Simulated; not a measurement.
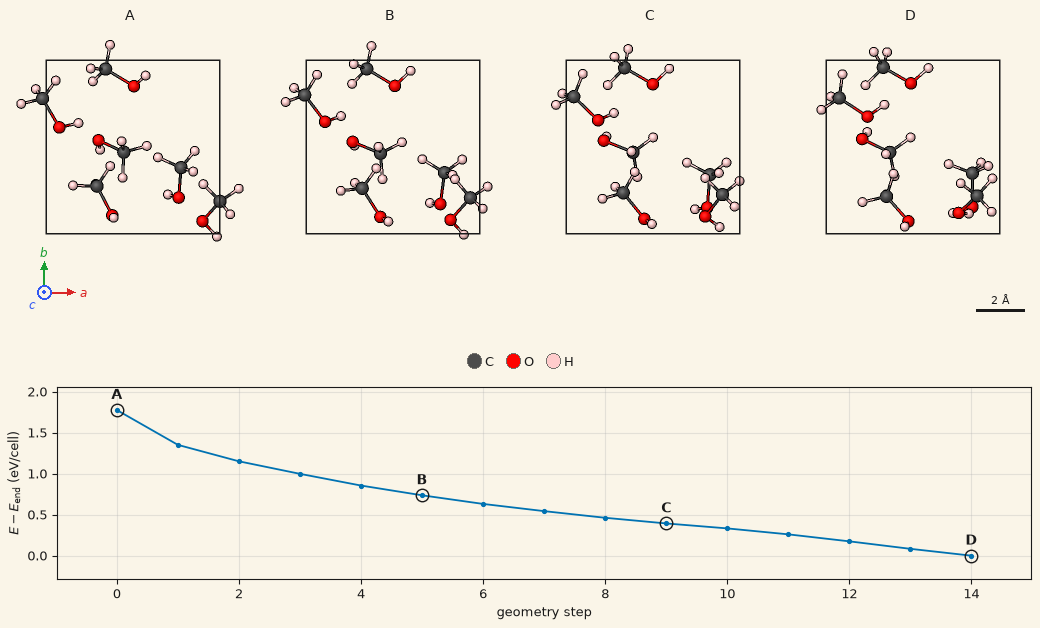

Frames of a relaxation of an amorphous cell of composition H₄CO, marked on the history of the run. The picture is a ball-and-stick view of the cell of the calculation, seen along the c axis.

The cell holds 6 CH3OH. The run prepares the start of a later molecular dynamics calculation, from a guessed geometry.

These are results of DFT PBE-D3(BJ), scalar-relativistic, plane waves, PAW, not measurements.

Input
```yaml
accuracy: low
crystal:
  lattice:
    - [7.380323, 0.0, 0.0]
    - [0.0, 7.380323, 0.0]
    - [0.0, 0.0, 7.380323]
  atoms:
    - { symbol: C, position: [0.342869, 0.9496281, 0.581888] }
    - { symbol: O, position: [0.5061241, 0.8509513, 0.6098738] }
    - { symbol: H, position: [0.2696144, 0.8789577, 0.4749609] }
    - { symbol: H, position: [0.5732095, 0.9121399, 0.7048977] }
    - { symbol: H, position: [0.2574286, 0.9528708, 0.7034286] }
    - { symbol: H, position: [0.3682474, 1.0891395, 0.5374449] }
    - { symbol: C, position: [-0.0207499, 0.779622, 1.0118123] }
    - { symbol: O, position: [0.0762882, 0.6136571, 0.9972579] }
    - { symbol: H, position: [-0.1437026, 0.7491548, 1.0876302] }
    - { symbol: H, position: [0.1864474, 0.6383356, 0.929953] }
    - { symbol: H, position: [0.0557798, 0.8833648, 1.0857267] }
    - { symbol: H, position: [-0.0594397, 0.8341185, 0.8790873] }
    - { symbol: C, position: [1.0016103, 0.1878283, 0.6536213] }
    - { symbol: O, position: [0.9007994, 0.0735058, 0.5355532] }
    - { symbol: H, position: [0.9059781, 0.2868221, 0.7069942] }
    - { symbol: H, position: [0.9840514, -0.0156863, 0.4866873] }
    - { symbol: H, position: [1.0606762, 0.1130425, 0.7676432] }
    - { symbol: H, position: [1.1100869, 0.2605034, 0.5826718] }
    - { symbol: C, position: [0.7774181, 0.3816819, 0.2723852] }
    - { symbol: O, position: [0.7637799, 0.2093144, 0.1870856] }
    - { symbol: H, position: [0.8474157, 0.3590859, 0.4003841] }
    - { symbol: H, position: [0.701639, 0.226938, 0.0726219] }
    - { symbol: H, position: [0.8564456, 0.4783503, 0.1918088] }
    - { symbol: H, position: [0.644252, 0.4409793, 0.3012522] }
    - { symbol: C, position: [0.2930599, 0.2750605, 0.9180943] }
    - { symbol: O, position: [0.3809207, 0.1069418, 0.9525783] }
    - { symbol: H, position: [0.2851681, 0.2882755, 0.7712712] }
    - { symbol: H, position: [0.3891162, 0.0929288, 1.0830026] }
    - { symbol: H, position: [0.1551487, 0.2789507, 0.9733038] }
    - { symbol: H, position: [0.3694453, 0.390644, 0.9718384] }
    - { symbol: C, position: [0.4475886, 0.4710057, 0.5599662] }
    - { symbol: O, position: [0.3017827, 0.5393868, 0.4539604] }
    - { symbol: H, position: [0.4350394, 0.5337892, 0.6929876] }
    - { symbol: H, position: [0.3108803, 0.4847611, 0.334766] }
    - { symbol: H, position: [0.4408534, 0.3234892, 0.5765864] }
    - { symbol: H, position: [0.580176, 0.5068068, 0.5032075] }
basis:
  ecutwfc: 420.0
kpoints:
  mp_grid: { grid: [1, 1, 1] }
hamiltonian:
  xc: pbe
  dispersion: d3bj
scf:
  occupations: { method: fermi_dirac, width: 0.02 }
  lower_state_search: "off"
relax:
  f_tol: 0.3
  max_steps: 15
  adjacent_minimum: "off"
```

Launched with:
```bash
dft run input.yaml --threads 1 --pin off --max-ram 3072MiB --backend cpu --events-out ev --progress --plain --runs-dir out
```

Question: Describe the path.

Answer: The relaxation stopped without meeting its thresholds, so the last structure isn't shown to be converged. It used up its limit of 15 steps. H16 moves most: 1.59 Å roughly along [−3 2 −1]. Largest moves by element: H 1.59 Å, O 1.34 Å, C 1.06 Å. The lattice vectors keep their values. Near-neighbour distances that change, for instance: C25–O26 1.423 → 1.448 Å, O14–H16 0.970 → 0.990 Å, C19–O20 1.423 → 1.438 Å, C13–H15 1.090 → 1.102 Å. Bond angles that change, for instance: C13–O14–H16 107.4° → 111.7°, H5–C1–H6 108.8° → 106.3°. After 14 geometry steps the energy has fallen by 1.776 eV per cell of the calculation. The largest force component goes from 0.47 to 0.33 eV/Å. The forces were under the threshold at step 1 (counted from 0), but the run went on from there. From step 0 to 5: H29 moves most (0.92 Å), energy −1.040 eV per cell of the calculation. From step 5 to 9: H atoms move most (0.66 Å), energy −0.343 eV per cell of the calculation. From step 9 to 14: H16 moves most (0.90 Å), energy −0.393 eV per cell of the calculation.

Limits of the set-up: the program's low-accuracy preset was used; the periodic images lie only 7.4 Å apart, so the values are limited by the cell's size.

The PBE-D3(BJ) relaxation behind this (36 atoms in its input) lasted 35 s of wall time on one thread of Arm Neoverse V2, with a peak memory of 0.4 GiB. The host was shared, and the program was a development build.
